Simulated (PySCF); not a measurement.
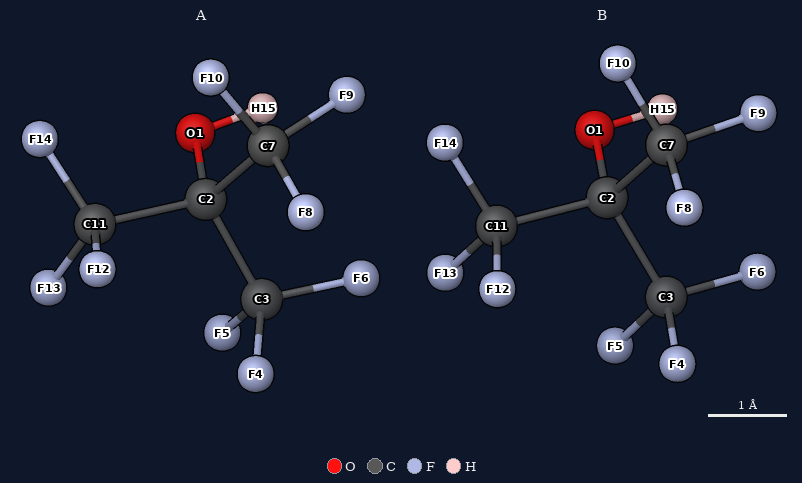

Two geometries of C4HF9O, drawn at one scale. One is the start of a relaxation, the other its converged end. A ball-and-stick model, seen from a free direction.

Method: PySCF 2.14.0, density-fitted response routines, PBE0-D3(BJ)/def2-SVP geometry optimisation, gas phase. 

**Which one is relaxed?**

Structure A is the relaxed one. The start comes from GFN2-xTB. Its atoms were then displaced at random by about 0.01 Å. The atom that moves furthest after the best rigid fit is F8 (0.34 Å). Largest moves by element: F 0.34 Å, H 0.11 Å, C 0.06 Å, O 0.05 Å. Some distances before and after: O1–H15 0.995 → 0.966 Å, C3–F6 1.321 → 1.337 Å, C11–F13 1.337 → 1.326 Å, C2–C3 1.566 → 1.555 Å. Among the angles between lasting bonds that change: C2–O1–H15 111.1° → 108.7°. The energy falls by 0.104 eV in 20 geometry steps. The run took 3.3 min on 2 threads of Intel(R) Xeon(R) 6975P-C, on a shared host.
